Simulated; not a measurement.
# What CsPbCl3 (model cell, started as cubic perovskite with Pb in the octahedra) distorts into, part 3 of 3

Aim: this structure of CsPbCl3 (model cell, started as cubic perovskite with Pb in the octahedra) is to be tested for unstable modes, and one is followed downhill.

DFT PBEsol, scalar-relativistic, plane waves, PAW.

So far. Step 4 (The mode frozen in, largest atomic shift 0.22 Å): The run ends at a pressure of 0.05 GPa, with forces up to 0.023 eV/Å. Step 5 (Energy along the mode, all amplitudes (two of the runs …): The lowest of the steps tried is at 0.22 Å, 0.948 meV/atom below the parent; the bottom of the well need not coincide with a step. The relaxed cell has a, b, c = 5.633, 7.917, 8.027 Å (conventional setting).

## Step 7: Modes of the new phase

A relaxed structure may still be a saddle point, so its zone-centre modes are computed. The response to a homogeneous field gives the Born charges and the dielectric tensor, and its change with displacement the Raman tensors.

File input.yaml:

```yaml
crystal:
  lattice:
    - [5.6329387779, 0.0, 0.0]
    - [0.0, 5.6373580178, 0.0388888131]
    - [0.0, 0.0388888131, 5.6373580178]
  atoms:
    - { symbol: Cs, position: [0.0, 0.0321277657, 0.0321277657] }
    - { symbol: Pb, position: [0.5, 0.4927230595, 0.4927230595] }
    - { symbol: Cl, position: [0.5, 0.4630724888, -0.0078220754] }
    - { symbol: Cl, position: [0.5, -0.0078220754, 0.4630724888] }
    - { symbol: Cl, position: [0.0, 0.4787907757, 0.4787907757] }
kpoints:
  mp_grid: { grid: [4, 4, 4] }
hamiltonian:
  xc: pbesol
scf:
  occupations: { method: fixed }
output:
  eigenvalues: true
phonons:
  method: dfpt
  dielectric: true
  rigid_motions: translations
  raman: true
```

Launch:

```sh
$ dft run input.yaml --threads 8 --pin off --max-ram 14336MiB --backend cpu --events-out ev --progress --plain --runs-dir out
```

Numbers of over 12 decimals in the logs are rounded to 6 here.

What it wrote:

```text
[...]
Crystal: 5 atoms, lattice volume = 179.005 Å³
Basis set: ecut = 420 eV, 3471 PW (Γ), exchange–correlation on 80×80×80 points (8 copies of the dense FFT grid, shifted against one another)
Bands: 27, of which v1, the nominal top of the filled ones, is band 22 counted from 1 (21 counted from 0)
Symmetry: 4 space group operations
k-points: 36 of 64 (irreducible under 1 space group operation, time reversal used)
[...]
SCF iter   1: F=—  HF=-20530.616800 eV  |F-HF|=—  |Δ(HF+E_count)|=         —  Δρ=2.97e-3  dr2=2.48e-2  ethr=1.77e-3  ⟨swp⟩=5.0  Hψ=4040  notcnv=0  defer=98
[...]
SCF iter   9: F=-20530.608644 eV  HF=-20530.608644 eV  |F-HF|=1.09e-11  |Δ(HF+E_count)|=  9.82e-11  Δρ=5.74e-8  dr2=8.73e-12  ethr=1.00e-12  ⟨swp⟩=14.3  Hψ=7329  notcnv=0
SCF 1 converged in 9 iterations: F = -20530.608644 eV  dr2 = 8.73e-12
[...]
NSCF: frozen V_eff on 2 k-points
[...]
Bands: 23, of which v1, the nominal top of the filled ones, is band 22 counted from 1 (21 counted from 0)
k-points: 150
[...]
Eigensolver: Dense (150 Hₖ)
SCF iter   1: F=—  HF=-20530.617775 eV  |F-HF|=—  |Δ(HF+E_count)|=         —  Δρ=3.51e-4  dr2=2.09e-4  ethr=1.00e-1
[...]
SCF iter   7: F=-20530.617723 eV  HF=-20530.617723 eV  |F-HF|=4.00e-11  |Δ(HF+E_count)|=   1.11e-9  Δρ=1.03e-7  dr2=2.48e-11  ethr=2.08e-12
SCF 1 converged in 7 iterations: F = -20530.617723 eV  dr2 = 2.48e-11
[...]
WARN: field response: the Raman tensors and χ⁽²⁾ stand inside a basis, whose 10×10×10 points do not settle the susceptibility there: take them as unconverged, whatever they are read to err by, and compare with a denser kpoints.mp_grid
[...]
SCF converged after 9 iterations
Free energy (F): -20530.608644 eV
[...]
Internal energy: -20530.608644 eV  (E = F + TS)
E sigma→0 (E₀):  -20530.608644 eV
Fermi energy:    3.619399 eV
[...]
--- Band table (eV; the first three rows and the last of 36) ---
  k-point 0: bands = [... 18 lower, 1.2464, 1.3401, 1.3552, 1.3912, 7.1025, 8.1968, 8.2511, 8.9211, ... 1 higher]
  k-point 1: bands = [... 18 lower, 1.2212, 1.3018, 1.3079, 1.4738, 7.5670, 8.2372, 8.5808, 8.6794, ... 1 higher]
  k-point 2: bands = [... 18 lower, 1.2144, 1.2478, 1.2797, 2.1182, 6.6781, 8.4788, 8.9352, 8.9968, ... 1 higher]
  k-point 35: bands = [... 18 lower, 1.6262, 1.6550, 1.6787, 3.6194, 5.6273, 5.6356, 5.7399, 8.8249, ... 1 higher]
[...]
k mesh reduced under 1 symmetry operation, with k and −k counted as one. Each operation leaves every solved perturbation unchanged. A smaller set is not considered because the run solves the response to a homogeneous field
  ASR residual: 8.890e-5 → 0.000e0 eV/Å²; symmetrization residual: 1.265e-5 eV/Å²
  ASR residual per site (eV/Å²): 2.48e-5 8.89e-5 5.10e-5 5.10e-5 2.34e-5
[...]
ε∞ (high-frequency dielectric tensor):
        3.984759     0.000000    -0.000000
        0.000000     3.952695    -0.007253
       -0.000000    -0.007253     3.952695
[...]
Born effective charges Z* (e; rows j = field, columns β = displacement):
    site 0:
         1.33773    0.00000    0.00000
        -0.00000    1.28839   -0.00474
        -0.00000   -0.00474    1.28839
    site 1:
         3.93227    0.00000   -0.00000
         0.00000    3.92074    0.03073
         0.00000    0.03073    3.92074
    site 2:
        -0.74552   -0.00000   -0.00000
        -0.00000   -0.72363    0.02604
        -0.00000   -0.03656   -3.75618
    site 3:
        -0.74552   -0.00000    0.00000
        -0.00000   -3.75618   -0.03656
        -0.00000    0.02604   -0.72363
    site 4:
        -3.77897   -0.00000    0.00000
        -0.00000   -0.72932   -0.01547
         0.00000   -0.01547   -0.72932
  Z* charge neutrality: 3.886e-3 e pre-enforcement
  solved inside a basis spanned on kpoints, on 10×10×10 k-points transformed towards the longest dipole, which do not settle them: ε∞ is read to err by 3.1e-2, Z* by 1.1e-1 e (field_mesh: kpoints solves on kpoints); Z* is corrected for what the basis lacks
  Raman tensors (in the event stream and the table raman_tensors.tsv): an entry may err by 4.1e-1 Å², one of the second-order susceptibility by 4.0e-1 pm/V (basis, points and sum rule); their sum over the sites missed zero by 7.179e-5 Å² ahead of its enforcement
  optical modes at Γ without the LO–TO term, one row a degenerate level:
      ω (cm⁻¹)  modes    IR ((D/Å)²/amu)  static Raman (Å⁴/amu)  depolarisation
        -18.13      1             0.5728                 0.2809           0.750
         24.74      1             0.6579                 0.0072           0.750
         27.25      1             0.1156                 5.5442           0.750
         30.27      1             0.3939                 3.3402           0.466
         33.29      1             0.0000                 1.3400           0.750
         49.16      1             0.2507                 5.9802           0.750
         50.20      1             0.0076                12.0526           0.641
         51.39      1             0.5522                 0.6336           0.750
         59.82      1             1.4293                21.9214           0.040
        120.30      1            10.9848                 0.0007           0.750
        126.02      1            10.8395                 0.0372           0.750
        128.87      1             9.9861                10.1334           0.018
  optical modes at Γ + LO–TO along q̂ = [1.0000, 0.0000, 0.0000]:
      ω (cm⁻¹)  modes    IR ((D/Å)²/amu)  static Raman (Å⁴/amu)  depolarisation
        -18.13      1             0.5728                 0.2809           0.750
         27.25      1             0.1156                 5.5442           0.750
         30.27      1             0.3939                 3.3402           0.466
         32.79      1             0.0335                 0.0112           0.750
         33.29      1             0.0000                 1.3400           0.750
         49.16      1             0.2507                 5.9802           0.750
         50.20      1             0.0076                12.0526           0.641
         56.82      1             0.0634                 0.6396           0.750
         59.82      1             1.4293                21.9214           0.040
        120.30      1            10.9848                 0.0007           0.750
        128.87      1             9.9861                10.1334           0.018
        225.52      1            11.9526                 1.3184           0.750
  optical modes at Γ + LO–TO along q̂ = [0.0000, 1.0000, 0.0000]:
      ω (cm⁻¹)  modes    IR ((D/Å)²/amu)  static Raman (Å⁴/amu)  depolarisation
        -11.74      1             0.3599                 0.8935           0.578
         24.74      1             0.6579                 0.0072           0.750
         27.68      1             0.1519                 5.1354           0.719
         33.13      1             0.0716                 2.2883           0.648
         33.29      1             0.0000                 1.3400           0.750
         49.92      1             0.2059                 7.7395           0.612
         50.29      1             0.0260                10.6619           0.709
         51.39      1             0.5522                 0.6336           0.750
         65.19      1             0.7710                25.1242           0.038
        124.76      1            10.3927                 5.5229           0.014
        126.02      1            10.8395                 0.0372           0.750
        223.93      1            11.7617                 5.7599           0.396
  optical modes at Γ + LO–TO along q̂ = [0.0000, 0.0000, 1.0000]:
      ω (cm⁻¹)  modes    IR ((D/Å)²/amu)  static Raman (Å⁴/amu)  depolarisation
        -11.74      1             0.3599                 0.8935           0.578
         24.74      1             0.6579                 0.0072           0.750
         27.68      1             0.1519                 5.1354           0.719
         33.13      1             0.0716                 2.2883           0.648
         33.29      1             0.0000                 1.3400           0.750
         49.92      1             0.2059                 7.7395           0.612
         50.29      1             0.0260                10.6619           0.709
         51.39      1             0.5522                 0.6336           0.750
         65.19      1             0.7710                25.1242           0.038
        124.76      1            10.3927                 5.5229           0.014
        126.02      1            10.8395                 0.0372           0.750
        223.93      1            11.7617                 5.7599           0.396
```

Run time: 10 min. Hardware: 8 threads of AMD EPYC 7R43, shared host; peak memory 4 GiB.

Numbers from this step:

```yaml
sum_rule_residual_before_enforcement: 8.89e-5 eV/Å²
miss_of_the_charge_sum_rule: 0.003886 e
estimated_error_of_the_dielectric_tensor: 0.03146
estimated_error_of_the_born_charges: 0.1134 e
point_group: mm2
highest_optical_mode_at_the_zone_centre_no_lo_to_term: 128.9 cm⁻¹
lowest_optical_zone_centre_mode: -18.13 cm⁻¹
mean_high_frequency_dielectric_constant: 3.963
largest_born_charge_third_of_the_trace: 3.925 e
top_of_the_zone_centre_spectrum_with_the_field: 225.5 cm⁻¹
```

Without the LO-TO term. Patterns of degenerate modes are one choice out of their space. Modes at Γ, with each element's share of the kinetic energy (negative means imaginary):

| mode | frequency (cm⁻¹) | symmetry | Cs % | Pb % | Cl % |
| --- | --- | --- | --- | --- | --- |
| 1 | -18.1 | B2 | 37 | 2 | 60 |
| 2 | 0.0 | acoustic | 30 | 46 | 24 |
| 3 | 0.0 | acoustic | 30 | 46 | 24 |
| 4 | 0.0 | acoustic | 30 | 46 | 24 |
| 5 | 24.7 | B1 | 65 | 10 | 25 |
| 6 | 27.2 | B2 | 23 | 5 | 72 |
| 7 | 30.3 | A1 | 58 | 15 | 27 |
| 8 | 33.3 | A2 | 0 | 0 | 100 |
| 9 | 49.2 | B2 | 10 | 33 | 57 |
| 10 | 50.2 | A1 | 12 | 7 | 81 |
| 11 | 51.4 | B1 | 5 | 31 | 64 |
| 12 | 59.8 | A1 | 0 | 22 | 78 |
| 13 | 120.3 | B2 | 0 | 13 | 87 |
| 14 | 126.0 | B1 | 0 | 12 | 88 |
| 15 | 128.9 | A1 | 0 | 10 | 90 |

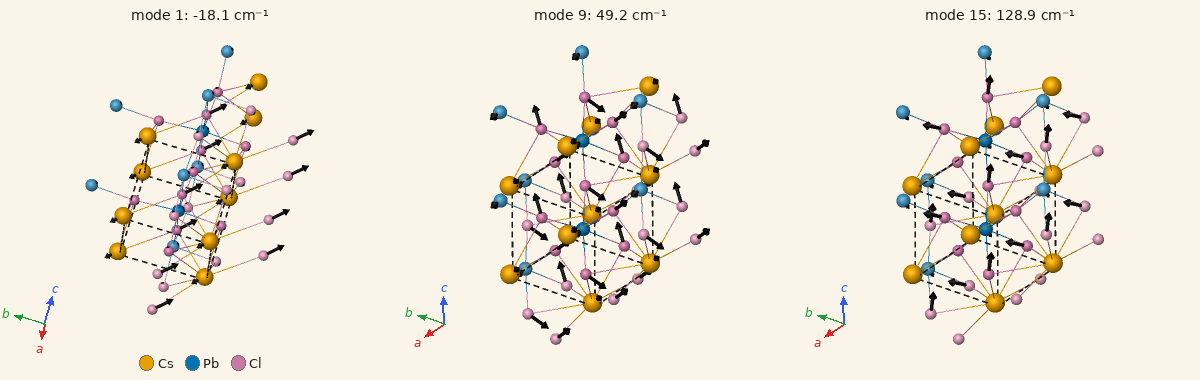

Displacement patterns of modes 1, 9 and 15 at Γ; arrows are exaggerated. 1×1×2 cells are drawn. Some periodic images of atoms are drawn too.

High-frequency dielectric tensor, which the program warns is not settled by the k meshes in reach. Tensor:

|  | x | y | z |
| --- | --- | --- | --- |
| x | 3.985 | 0 | 0 |
| y | 0 | 3.953 | -0.007 |
| z | 0 | -0.007 | 3.953 |

Optical modes at the zone centre, without and with the macroscopic field of the longitudinal modes; each column is sorted by frequency, so a row need not hold one and the same mode. Modes with and without the field, by row:

| rank among optical modes | no field (cm⁻¹) | q along (1, 0, 0) (cm⁻¹) | q along (0, 1, 0) (cm⁻¹) |
| --- | --- | --- | --- |
| 1 | -18.1 | -18.1 | -11.7 |
| 2 | 24.7 | 27.2 | 24.7 |
| 3 | 27.2 | 30.3 | 27.7 |
| 4 | 30.3 | 32.8 | 33.1 |
| 5 | 33.3 | 33.3 | 33.3 |
| 6 | 49.2 | 49.2 | 49.9 |
| 7 | 50.2 | 50.2 | 50.3 |
| 8 | 51.4 | 56.8 | 51.4 |
| 9 | 59.8 | 59.8 | 65.2 |
| 10 | 120.3 | 120.3 | 124.8 |
| 11 | 126 | 128.9 | 126 |
| 12 | 128.9 | 225.5 | 223.9 |

Born charge (rows field, columns displacement) (e), principal values of the symmetric part by kind of site:

| atom | atoms with these values | low | middle | high | mean |
| --- | --- | --- | --- | --- | --- |
| Cs1 | 1 | 1.28 | 1.29 | 1.34 | 1.30 |
| Pb2 | 1 | 3.89 | 3.93 | 3.95 | 3.92 |
| Cl3 | 2 | -3.76 | -0.75 | -0.72 | -1.74 |
| Cl5 | 1 | -3.78 | -0.74 | -0.71 | -1.75 |

In full for Pb2:

```
3.93 0.00 0.00
0.00 3.92 0.03
0.00 0.03 3.92
```

Transverse modes; imaginary modes are left out. Infrared lines, with heights relative to the strongest:

| position (cm⁻¹) | relative intensity |
| --- | --- |
| 25 | 6.0 |
| 27 | 1.1 |
| 30 | 3.6 |
| 33 | 0.0 |
| 49 | 2.3 |
| 50 | 0.1 |
| 51 | 5.0 |
| 60 | 13 |
| 120 | 100 |
| 126 | 99 |
| 129 | 91 |

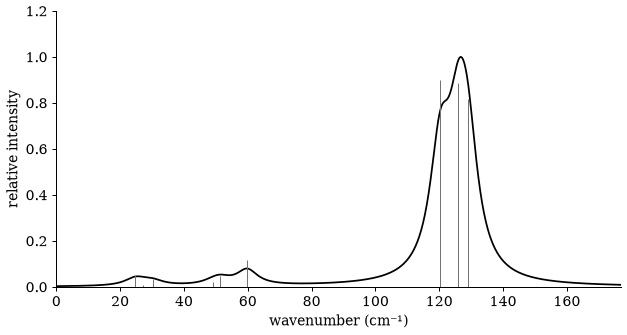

The infrared spectrum, broadened with Lorentzians of width 8 cm⁻¹; bars mark the lines.

Activity x (w_L - w)^4 (n + 1)/w, 532 nm, 300 K; imaginary modes are left out; the log calls the Raman tensors unconverged in the k mesh, so the heights are rough; the tensors are static ones, while 532 nm light lies above the computed direct gap, where resonance would change the heights; modes without the macroscopic field alone. Raman lines, with heights relative to the strongest:

| position (cm⁻¹) | relative intensity |
| --- | --- |
| 25 | 0.2 |
| 27 | 100 |
| 30 | 49 |
| 33 | 16 |
| 49 | 35 |
| 50 | 67 |
| 51 | 3.4 |
| 60 | 88 |
| 120 | 0.0 |
| 126 | 0.0 |
| 129 | 10 |

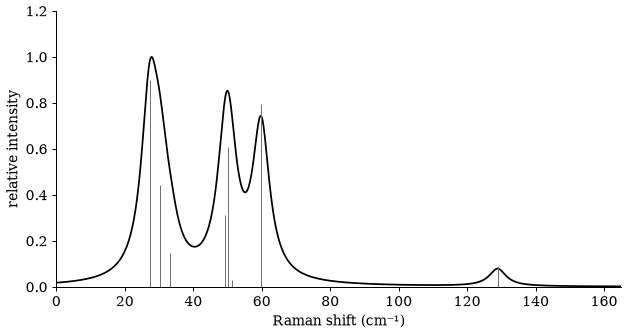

The Raman spectrum, broadened with Lorentzians of width 6 cm⁻¹; bars mark the lines.

Before it was imposed, the acoustic sum rule was missed by 8.9e-5 eV/Å² and the charge sum rule by 0.0039 e. Small misses are needed for a sound result but don't prove that mesh and cutoff are converged. The lowest optical mode is imaginary, 18.1i cm⁻¹, so the energy falls along it.

The log warns of the k mesh: “the force constants stand on the 4×4×4 k-mesh, whose period is 9.53 times the interband length at k = (-0.5000, -0.5000, -0.5000), direct gap 2.008 eV, under 14: take them and everything formed from them as unconverged”.

## Step 8: What came out

| Quantity | Value |
| --- | --- |
| unstable mode of the parent | q = (0, 0, 0), 26i cm⁻¹ |
| depth at the lowest point sampled | 0.948 meV/atom |
| largest atomic shift at that point | 0.22 Å |
| space group reached (within 0.01 Å) | Amm2 |
| energy gained over the parent (first relaxation, on the mesh of the frozen mode) | 1.45 meV/atom |
| volume per atom, phase reached | 35.8 Å³ |
| gap on the k-mesh, phase reached | 2.01 eV |
| lowest optical zone-centre mode, phase reached | -18.1 cm⁻¹ |
| highest optical mode at the zone centre (no LO-TO term), phase reached | 129 cm⁻¹ |

**Reading.** Along this mode the structure falls into Amm2, 1.45 meV/atom below the parent. At the parent's cell the well is 0.948 meV/atom deep on the steps tried, with its lowest point at a shift of 0.22 Å. Relaxing atoms and cell changes the gain by +0.50 meV/atom against the lowest step (energies at zero smearing). The new phase still has an imaginary mode at the zone centre of its cell, so it is a saddle point on the way to a lower structure. How so shallow a well moves with the k mesh was not tested. Of the 5 patterns followed to their end from this parent, this one ends 0.106 meV/atom above the lowest, P4mm. Another end point lies within 1 meV/atom; how such a difference moves with mesh and cutoff was not tested. Each path keeps the symmetry of its pattern, so a lower phase may lie along a pattern not tried. With the field response the log warns that the k mesh is coarse for the force constants too, so the frequencies may not be converged. The q mesh is too sparse to interpolate, so only the solved wavevectors are given. In at least one run the field response is not settled by the k meshes in reach, so its dielectric tensor, Born charges and longitudinal modes are rough. The program warns that the Raman tensors are not converged in the k mesh, so the intensities are rough. Spin-orbit coupling is left out, which can matter for the heavy elements here. The starting cell was built on a prototype and not taken from a measurement, so the phase need not exist.

[Logs are printed without paths, hosts, clocks, repeated set-up lines and the standing remarks that a program may print on its own settings, such as how far it seeks lower states.]

[Hosts, paths, dates, database ids (printed as entryN), source tags and the programs' standing remarks are cut or masked in the printed files.]
